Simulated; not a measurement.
## Single-point calculation, with input and output: Zn2N2O

- system: Zn2N2O (P1, 10 atoms in the cell)
- method: DFT with r2SCAN, PAW plane waves, no spin polarisation

The structure is a generated one, with these elements put on the sites of a known structure type; it need not be a known phase. Figures and captions count atoms from 1; the log counts them from 0 in places.

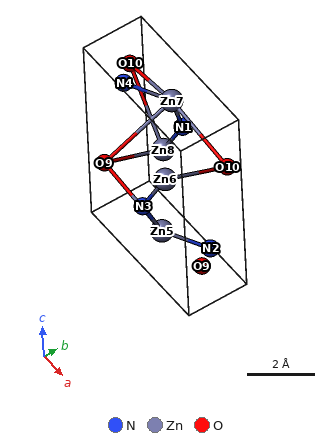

**Figure 1.** The input geometry (ball-and-stick view of the cell of the calculation, set on other vectors, seen slightly off an axis; atoms are numbered from 1 in the order of the input).

## Input
```yaml
crystal:
  lattice:
    - [-2.73414951, 2.73529097, 3.38100597]
    - [2.76521725, -2.81167731, 3.46787109]
    - [2.76338337, 2.84091117, -3.44275601]
  atoms:
    - { symbol: "N", position: [0.339926, 0.835448, 0.163487] }
    - { symbol: "N", position: [0.894598, 0.708192, 0.551493] }
    - { symbol: "N", position: [0.680227, 0.144631, 0.843491] }
    - { symbol: "N", position: [0.156364, 0.350086, 0.507639] }
    - { symbol: Zn, position: [0.900104, 0.398044, 0.273944] }
    - { symbol: Zn, position: [0.407939, 0.136694, 0.504883] }
    - { symbol: Zn, position: [0.14941, 0.656841, 0.783755] }
    - { symbol: Zn, position: [0.614995, 0.868149, 0.492875] }
    - { symbol: O, position: [0.244962, 0.250994, 0.993351] }
    - { symbol: O, position: [0.757711, 0.763572, 0.000461] }
kpoints:
  mp_grid: { grid: [4, 4, 5], shift: [0.0, 0.5, 0.0] }
magnetization:
  spin_polarized: false
scf:
  occupations: { method: fermi_dirac, width: 0.0431 }
  lower_state_search: "off"
  max_iter: 200
hamiltonian:
  pseudopotentials: { kind: paw }
  xc: r2scan
basis:
  ecutwfc: 500
  fft_grid_basis: typed
output:
  forces: true
  stress: true
  eigenvalues: true
  populations: true
  elf: true
  write_potential: true
  volumetric_format: npy
  dos:
    e_range: [-12, 8]
    de: 0.05
    projected: { site_lists: { "N": ["N"], O: [O], Zn: [Zn] } }
checkpoint:
  read: saved_state
```

Run on 1 thread of an x86-64 CPU, shared host.

## Output
```
Engine: dft, x86_64-unknown-linux-gnu
Pseudopotentials: kind: paw
Pseudopotential: N, paw, valence charge 5, recommended cutoff 500 eV (meta_gga), N.paw
Pseudopotential: Zn, paw, valence charge 12, recommended cutoff 500 eV (meta_gga), Zn.paw
Pseudopotential: O, paw, valence charge 6, recommended cutoff 500 eV (meta_gga), O.paw
Functional definition: r2SCAN
  parameter k0 = 0.174
  parameter k1 = 0.065
  parameter a1 = 4.9479
  exchange = r2scan_x(k0 = k0, k1 = k1, a1 = a1)
  correlation = r2scan_c
Crystal: 10 atoms, lattice volume = 105.552 Å³
Basis set: ecut = 500 eV, 2677 PW (Γ), exchange–correlation on 160×160×160 points (64 copies of the dense FFT grid, shifted against one another)
Bands: 50, of which v1, the nominal top of the filled ones, is band 40 counted from 1 (39 counted from 0)
Symmetry: 1 space group operations
Space group: P1 (ITA 1), of the structure as read, at distance tolerance 4.7e-5 Å
k-points: 40 of 80 (time reversal used)
Non-local potential: N, projectors of the file, l = 0: 2, l = 1: 2, l = 2: 1
Non-local potential: Zn, projectors of the file, l = 0: 2, l = 1: 2, l = 2: 3, l = 3: 1
Non-local potential: O, projectors of the file, l = 0: 2, l = 1: 2, l = 2: 1
PAW form: soft (Blöchl's): semilocal exchange-correlation on the pseudo side does not see the compensation charge
PAW frozen core: N, regenerated for the run's functional (the file was generated under x = pbe(κ = 0.804, μ = 0.2195149727645171), c = pbe(β = 0.06672455060314922))
PAW frozen core: Zn, regenerated for the run's functional (the file was generated under x = pbe(κ = 0.804, μ = 0.2195149727645171), c = pbe(β = 0.06672455060314922))
PAW frozen core: O, regenerated for the run's functional (the file was generated under x = pbe(κ = 0.804, μ = 0.2195149727645171), c = pbe(β = 0.06672455060314922))
PAW one-centre angular grid: N, 302 points (default); XC on 160 Gauss nodes
PAW one-centre angular grid: Zn, 590 points (default); XC on 261 of its mesh's 2673 points in the sphere
PAW one-centre angular grid: O, 302 points (default); XC on 160 Gauss nodes
Initial density: read from a saved state, or passed on in memory by an earlier SCF of this step, an earlier step, the calling program or the single point that the run made first
Initial wavefunctions: pseudopotential atomic-orbital guess
Functional: x = r2scan, c = r2scan; τ floored in thin density (d = 2e-4 eV/Å³)
iter 1 solved again at ethr=6.98e-6 eV; its pass at ethr=3.10e-3 eV (dr2=5.58e-3 eV) is discarded
SCF iter   1: F=-15946.451915 eV  HF=-15946.413444 eV  |F-HF|=3.85e-2  |Δ(HF+E_count)|=         —  Δρ=3.35e-3  dr2=5.85e-3  dr2_τ=6.06e-3  ethr=6.98e-6  ⟨swp⟩=2.5  Hψ=13221  notcnv=0
preconditioner: auto → Kerker (q_TF=auto, 2.605 Å⁻¹)  [metal: Δε(μ)=0.013 eV  Ē_g=13.194 eV  σ=0.043 eV  W_gap=0.07  n_scr=26 (ndim 8)  ℏωp=32.3 eV  f_vac=0.004  D(μ)=9.60/eV (n_scr^D=124)]
SCF iter   2: F=-15946.431732 eV  HF=-15946.457694 eV  |F-HF|=2.60e-2  |Δ(HF+E_count)|=   4.43e-2  Δρ=4.86e-3  dr2=2.93e-2  dr2_τ=2.75e-3  ethr=6.98e-6  ⟨swp⟩=2.0  Hψ=4140  notcnv=0  recentre
SCF iter   3: F=-15946.456499 eV  HF=-15946.454561 eV  |F-HF|=1.94e-3  |Δ(HF+E_count)|=   3.13e-3  Δρ=2.29e-3  dr2=1.63e-3  dr2_τ=6.04e-4  ethr=6.98e-6  ⟨swp⟩=2.0  Hψ=2357  notcnv=0
SCF iter   4: F=-15946.452965 eV  HF=-15946.456928 eV  |F-HF|=3.96e-3  |Δ(HF+E_count)|=   2.37e-3  Δρ=2.15e-3  dr2=5.37e-3  dr2_τ=6.07e-4  ethr=2.04e-6  ⟨swp⟩=1.0  Hψ=2160  notcnv=0  recentre
SCF iter   5: F=-15946.457674 eV  HF=-15946.455943 eV  |F-HF|=1.73e-3  |Δ(HF+E_count)|=   9.85e-4  Δρ=1.59e-3  dr2=2.32e-4  dr2_τ=3.34e-4  ethr=2.04e-6  ⟨swp⟩=1.0  Hψ=2160  notcnv=0
SCF iter   6: F=-15946.457712 eV  HF=-15946.457679 eV  |F-HF|=3.33e-5  |Δ(HF+E_count)|=   1.74e-3  Δρ=3.78e-4  dr2=7.31e-5  dr2_τ=1.80e-5  ethr=2.89e-7  ⟨swp⟩=2.0  Hψ=3774  notcnv=0
SCF iter   7: F=-15946.457756 eV  HF=-15946.457760 eV  |F-HF|=3.60e-6  |Δ(HF+E_count)|=   8.15e-5  Δρ=1.73e-4  dr2=1.67e-5  dr2_τ=7.93e-7  ethr=9.14e-8  ⟨swp⟩=2.2  Hψ=2681  notcnv=0
SCF iter   8: F=-15946.457751 eV  HF=-15946.457764 eV  |F-HF|=1.33e-5  |Δ(HF+E_count)|=   4.15e-6  Δρ=1.04e-4  dr2=1.57e-5  dr2_τ=1.77e-6  ethr=2.09e-8  ⟨swp⟩=2.2  Hψ=3616  notcnv=0
SCF iter   9: F=-15946.457762 eV  HF=-15946.457763 eV  |F-HF|=7.02e-7  |Δ(HF+E_count)|=   1.13e-6  Δρ=4.65e-5  dr2=1.72e-6  dr2_τ=1.76e-7  ethr=1.96e-8  ⟨swp⟩=1.0  Hψ=2000  notcnv=0
SCF iter  10: F=-15946.457763 eV  HF=-15946.457763 eV  |F-HF|=6.37e-7  |Δ(HF+E_count)|=   2.46e-7  Δρ=3.98e-5  dr2=9.91e-7  dr2_τ=5.58e-8  ethr=2.15e-9  ⟨swp⟩=2.4  Hψ=3190  notcnv=0
SCF iter  11: F=-15946.457763 eV  HF=-15946.457763 eV  |F-HF|=1.32e-7  |Δ(HF+E_count)|=   5.35e-8  Δρ=1.17e-5  dr2=1.70e-7  dr2_τ=1.40e-8  ethr=1.24e-9  ⟨swp⟩=2.5  Hψ=3592  notcnv=0
SCF iter  12: F=-15946.457763 eV  HF=-15946.457763 eV  |F-HF|=1.01e-7  |Δ(HF+E_count)|=   3.32e-9  Δρ=9.63e-6  dr2=1.25e-7  dr2_τ=1.24e-8  ethr=1.25e-10  ⟨swp⟩=8.1  Hψ=13724  notcnv=0
SCF iter  13: F=-15946.457763 eV  HF=-15946.457763 eV  |F-HF|=1.58e-8  |Δ(HF+E_count)|=   3.99e-9  Δρ=5.00e-6  dr2=2.54e-8  dr2_τ=2.24e-9  ethr=1.25e-10  ⟨swp⟩=7.5  Hψ=12369  notcnv=0
SCF 1 converged in 13 iterations: F = -15946.457763 eV  dr2 = 2.54e-8
  greatest PAW one-centre occupation: 0.986 electrons in one spin orbital (limit 2), on the Zn atom at site 5 (counted from 0), in its partial waves of l = 2
```

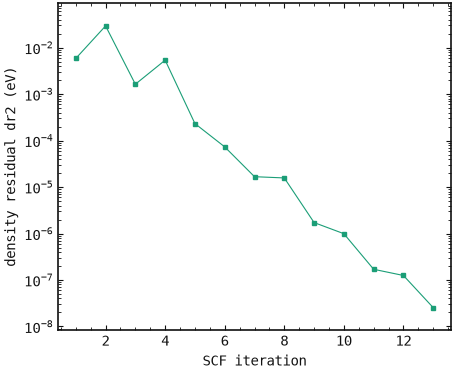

**Figure 2.** Convergence of the self-consistent field: density residual dr2 against the SCF iteration. The residual falls unevenly and jumps up by a factor of two or more 2 times on the way down.

```
SCF converged after 13 iterations
Free energy (F): -15946.457763 eV
Harris-Foulkes:  -15946.457763 eV  (|F-HF|=1.58e-8)
Internal energy: -15946.397905 eV  (E = F + TS)
E sigma→0 (E₀):  -15946.427834 eV
Entropy (-TS):   -0.059858 eV (-5.986 meV/atom)
Fermi energy:    7.688584 eV
--- Per-component energies (eV) ---
  E_band       = -5.516634
  E_kinetic    = 1418.759348
  E_local      = -9036.658295  (includes V_loc(G=0)·N_el)
  E_nonlocal   = 2732.726406
  E_hartree    = 3660.802566
  E_xc         = -894.478611
  E_vxc        = -784.801536  (∫ρ·V_xc dr)
  E_paw        = -8186.154090  (= ΣΔE_a)
  E_vpaw       = -1705.210172  (= ΣTr[D̂ρ^β])
  E_aug_tail   = 0.001743  (compensation charges beyond the density's cutoff)
  E_vtau       = 48.067305  (kinetic-family band-sum trace: ∫τ·v_τ [+ j·A + Jᵃ·Aᵃ] dr)
  E_ewald      = -5640.484357
  E_core_change = -0.912615  (= ΣΔE_core)
  E_smearing   = -0.059858  (= −TS)
  E_closure    = 0.000000  (closes the sum)
  Σ components = -15946.457763   (vs F -15946.457763, Δ=0.00e0)
--- Forces (eV/Å), atoms counted from 1 ---
  atom   1  N      0.88926723     1.64740233    -0.37982662
  atom   2  N      7.16638831   -12.21082925     1.88297573
  atom   3  N      6.17660980     4.14209893    -0.85691535
  atom   4  N     -8.57402088    13.68414381    -1.45739673
  atom   5  Zn    -5.82273647   -13.97395916     0.94688563
  atom   6  Zn    12.53483978    -8.21786276     1.74034318
  atom   7  Zn    -1.04304375     5.62556856    -0.33585785
  atom   8  Zn   -11.25138244     9.17991859    -1.43373528
  atom   9  O      0.00676458     0.03792610     0.17520143
  atom  10  O     -0.08271784     0.08560167    -0.28165647
  max |Σ_I F_I| component: 3.17e-5 eV/Å
--- Stress (GPa, compression-positive) ---
      115.797982      10.167494       3.737070
       10.167497     139.249053      -9.911831
        3.737067      -9.911836       2.832270
  P = ⅓ Tr σ = 85.9598 GPa (859.598 kbar)
--- Band table (eV; the first three rows and the last of 40) ---
  k-point 0: bands = ["-11.3914", "-9.6199", "-9.4673", "-9.2227", "-9.2027", "-8.7893", "-4.5027", "-2.8472", "-2.4236", "-2.2167", "-1.7800", "-1.5580", "-1.3876", "-1.3117", "-1.1224", "-1.0310", "-0.8073", "-0.3129", "-0.2743", "-0.1372", "-0.0071", "0.1639", "0.2083", "0.4068", "0.7084", "1.0302", "2.0826", "2.4804", "2.9000", "3.6449", "3.9924", "4.2781", "4.6848", "5.0364", "6.3843", "7.0303", "7.1583", "7.5138", "7.6025", "7.9021", "8.2293", "8.3621", "8.9259", "9.4756", "12.9267", "13.3596", "17.4529", "17.8229", "18.1203", "18.5127"]
  k-point 1: bands = ["-11.0709", "-9.9908", "-9.5064", "-9.3183", "-9.2231", "-8.7538", "-4.2092", "-2.9880", "-2.2608", "-2.1166", "-1.8285", "-1.7490", "-1.4211", "-1.3171", "-1.1127", "-0.8353", "-0.7437", "-0.4725", "-0.2990", "-0.2331", "-0.1370", "-0.0295", "0.1571", "0.3335", "0.4922", "0.8091", "2.0387", "2.6904", "3.5604", "3.6720", "4.1389", "4.7491", "5.5307", "5.7441", "6.6311", "6.8778", "7.1720", "7.3131", "7.5321", "7.6349", "7.7791", "7.8818", "8.1917", "8.8077", "13.5213", "14.0809", "16.8223", "17.5081", "17.8172", "18.4556"]
  k-point 2: bands = ["-10.6616", "-10.1017", "-9.8606", "-9.4419", "-9.2258", "-8.7271", "-3.7129", "-2.9007", "-2.5372", "-2.2799", "-2.0038", "-1.8024", "-1.6205", "-1.3816", "-1.1569", "-1.0204", "-0.9408", "-0.3044", "-0.2936", "-0.1301", "-0.0715", "0.1440", "0.1921", "0.4592", "0.5183", "0.7707", "2.1351", "2.9240", "3.2133", "4.0941", "5.0363", "5.4264", "5.7970", "6.0269", "6.2864", "6.4874", "6.8556", "6.9681", "7.0549", "7.5307", "7.8121", "7.8859", "7.9924", "8.2267", "14.2582", "14.8963", "16.5120", "17.0362", "17.7214", "17.9539"]
  k-point 39: bands = ["-10.7868", "-10.0711", "-9.6825", "-9.3275", "-9.1280", "-8.9966", "-4.1734", "-2.9788", "-2.2473", "-2.0965", "-1.8835", "-1.7200", "-1.4253", "-1.2614", "-1.1400", "-0.9076", "-0.7370", "-0.5329", "-0.3084", "-0.2085", "-0.1554", "0.0049", "0.1524", "0.3032", "0.5325", "0.7871", "1.9166", "2.9802", "3.3611", "3.6501", "4.7662", "5.6687", "5.9234", "6.0787", "6.3154", "6.5956", "6.6588", "6.8559", "7.0947", "7.5053", "7.5829", "7.9086", "8.0027", "8.8277", "14.5970", "15.2651", "16.2498", "17.0270", "17.4148", "18.0126"]
--- Löwdin populations: 10 sites ---
  site symbol       q [e]
     0      N      6.3539
     1      N      6.2919
     2      N      6.2375
     3      N      6.2888
     4     Zn     10.2239
     5     Zn     10.3334
     6     Zn     10.1475
     7     Zn     10.2724
     8      O      6.5878
     9      O      6.5943
  spilling = 0.008359 (of n_electrons = 80.000000)
```

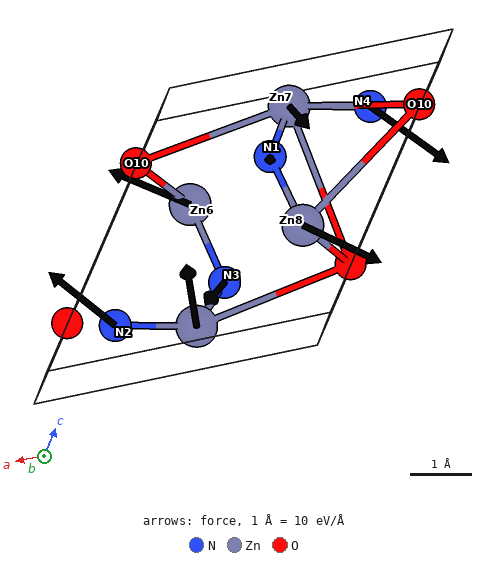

**Figure 3.** Forces on the atoms as black arrows (ball-and-stick view of the cell of the calculation, set on other vectors, seen at an oblique angle; atoms are numbered from 1 in the order of the input); the smallest are left out. The largest act on N4 (16.21 eV/Å); Zn5 (15.17 eV/Å); Zn6 (15.09 eV/Å); Zn8 (14.59 eV/Å), among others. The geometry is not a stationary point of this energy.

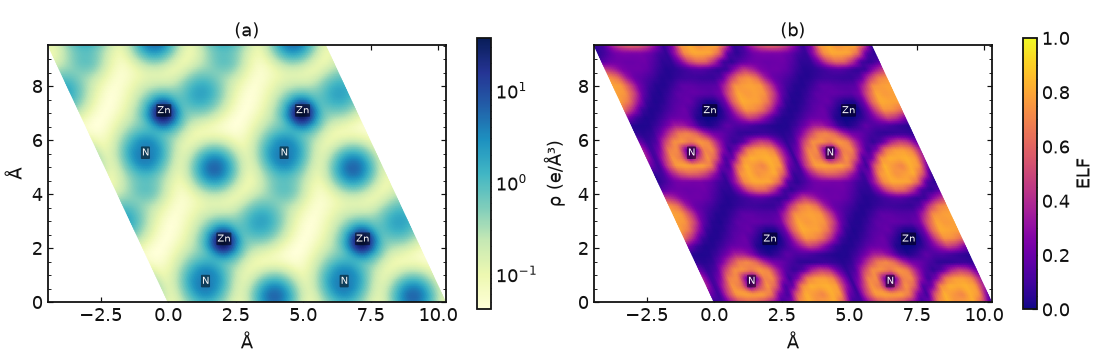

**Figure 4.** (a) valence pseudo-density; (b) electron localisation function on the plane of lattice vectors 1 and 3 of the input at fractional height 0.835 along vector 2, 2 × 2 cells, interpolated from points about 0.3 Å apart. The plane passes within 0.2 Å of N and Zn sites. The density in this plane falls to 0.043 e/Å³ at its lowest. The fields are smooth PAW fields, not the true ones close to the nuclei.

## Results in brief

```csv
quantity,value
outcome,converged
space group (tolerance 0.01 Å),P1 (1)
electrons treated,80
free energy,−15946.4578 eV
Fermi energy,7.689 eV
pressure,85.96 GPa
largest force (length of the vector),16.214 eV/Å
wall time,44 s
peak memory,0.8 GiB
```
